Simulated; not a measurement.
**BH6P (SMILES [BH3-][PH3+]) at RPA@PBE/def2-SVPD**

Aim: the vertical electron affinity of BH6P at RPA@PBE/def2-SVPD, from 2 runs. 

The results are computed with an electronic-structure code.

## Step 1: Starting point

The species is BH6P (8 atoms), typed as a singlet with charge 0. SMILES: `[BH3-][PH3+]`. Geometry: relaxed at PBE0-D4/def2-TZVP.

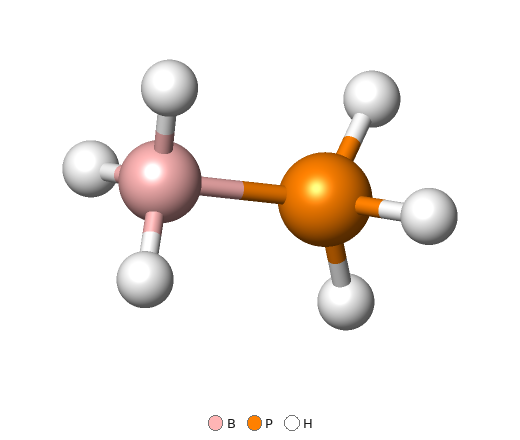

The structure, seen from a chosen angle (boron pink, phosphorus orange, hydrogen white).

## Step 2: A single-point energy at RPA@PBE/def2-SVPD

job.yaml

```yaml
crystal:
  periodic: [false, false, false]
  atoms:
    - symbol: B
      position_ang: [-0.556100, 0.227200, -0.914000]
    - symbol: P
      position_ang: [0.433900, -0.181600, 0.667700]
    - symbol: H
      position_ang: [-1.693400, 0.343100, -0.520100]
    - symbol: H
      position_ang: [-0.367800, -0.730200, -1.628000]
    - symbol: H
      position_ang: [-0.055500, 1.254200, -1.309900]
    - symbol: H
      position_ang: [0.418800, 0.755700, 1.718800]
    - symbol: H
      position_ang: [1.823100, -0.380300, 0.547100]
    - symbol: H
      position_ang: [0.089200, -1.345200, 1.382600]
basis:
  gaussian:
    orbitals: def2-SVPD
magnetization:
  spin_polarized: false
  initial_magnetization: 0
hamiltonian:
  xc: pbe
correlation:
  method: rpa
  frozen_orbitals: {B: 1, H: 0, P: 5}
accuracy: high
```

Started as:

```console
$ dft run job.yaml --threads 1 --pin off --max-ram 3480MiB --events-out events.jsonl --progress --plain --runs-dir runs
```

Standard output:

```text
Warning: RAYON_NUM_THREADS=1 ignored (pool sized by the plan → 1); use --threads N
Functional definition: PBE
  name "PBE"
  parameter kappa = 0.804
  parameter beta = 0.06672455060314922
  exchange = pbe_x(kappa = kappa, mu = beta*pi^2/3)
  correlation = pbe_c(beta = beta)
1856 factors; integrals over basis functions are off by at most 3.6e-9 eV
mean field evaluation 1: about -10047.9709 eV, gradient 3.7e1 eV
mean field evaluation 2: about -10047.9681 eV, gradient 3.7e1 eV
mean field evaluation 4: about -10052.7741 eV, gradient 5.2e0 eV
mean field evaluation 8: about -10052.9027 eV, gradient 4.9e-2 eV
mean field evaluation 16: about -10052.9027 eV, gradient 8.5e-7 eV
mean field -10052.90271412 eV, -369.4373606419 hartree, gradient 6.9e-8 eV, S^2 0.000000; 0 other end points of the search recorded, 0 dependent functions left out
6 core orbitals not correlated: weight in the atoms' cores, before any rotation towards them, 1.000 or more for the frozen orbitals, at most 0.000 for the correlated occupied ones
reference -10033.73881441 eV, -368.7331003170 hartree; 7, 7 occupied and 79, 79 virtual orbitals, 1856 factors
Total energy: -10047.47784396 eV, -369.2380003406 hartree
```

Wall time 12 s (1 thread of Intel Xeon Platinum 8259CL at 2.50GHz (Skylake/Cascade Lake), shared host); peak memory 0.29 GiB.

## Step 3: The doublet anion at the same level

in.yaml

```yaml
basis:
  gaussian:
    orbitals: def2-SVPD
crystal:
  periodic: [false, false, false]
  atoms:
    - {symbol: B, position_ang: [-0.556100, 0.227200, -0.914000]}
    - {symbol: P, position_ang: [0.433900, -0.181600, 0.667700]}
    - {symbol: H, position_ang: [-1.693400, 0.343100, -0.520100]}
    - {symbol: H, position_ang: [-0.367800, -0.730200, -1.628000]}
    - {symbol: H, position_ang: [-0.055500, 1.254200, -1.309900]}
    - {symbol: H, position_ang: [0.418800, 0.755700, 1.718800]}
    - {symbol: H, position_ang: [1.823100, -0.380300, 0.547100]}
    - {symbol: H, position_ang: [0.089200, -1.345200, 1.382600]}
total_charge: -1
magnetization:
  spin_polarized: true
  initial_magnetization: 1
hamiltonian:
  xc: {name: PBE}
correlation:
  method: rpa
  frozen_orbitals: {B: 1, H: 0, P: 5}
accuracy: high
```

Started as:

```console
$ dft run in.yaml --threads 1 --pin off --max-ram 3480MiB --events-out events.jsonl --progress --plain --runs-dir runs
```

Standard output, cut to the lines that bear on the results:

```text
Warning: RAYON_NUM_THREADS=1 ignored (pool sized by the plan → 1); use --threads N
[... 2 set-up lines as earlier in the session ...]
[...]
1856 factors; integrals over basis functions are off by at most 3.6e-9 eV
[...]
mean field -10051.65633237 eV, -369.3915569574 hartree, gradient 5.3e-8 eV, S^2 0.750539; 9 other end points of the search recorded, 0 dependent functions left out
6 core orbitals not correlated: weight in the atoms' cores, before any rotation towards them, 1.000 or more for the frozen orbitals, at most 0.000 for the correlated occupied ones
reference -10031.60407663 eV, -368.6546501508 hartree; 8, 7 occupied and 78, 79 virtual orbitals, 1856 factors
Total energy: -10046.22250181 eV, -369.1918673672 hartree
```

Run time: 27 s. Hardware: 1 thread of Intel Xeon Platinum 8259CL at 2.50GHz (Skylake/Cascade Lake), shared host; peak memory 0.39 GiB.

## Step 4: Results

Level: RPA@PBE/def2-SVPD, 6 core orbitals frozen.

| quantity | value |
| --- | --- |
| singlet BH6P: total energy | -369.23800 Eh |
| singlet BH6P: RPA correlation energy (valence) | -504.9 mEh |
| doublet anion: total energy | -369.19187 Eh |
| doublet anion: RPA correlation energy (valence) | -537.2 mEh |
| doublet anion: ⟨S²⟩ | 0.751 |
| vertical electron affinity (to the doublet anion) | -1.255 eV |

What this shows: The anion lies 1.26 eV (29 kcal/mol) above the neutral: the electron isn't bound at this level, and such a value depends on the basis.
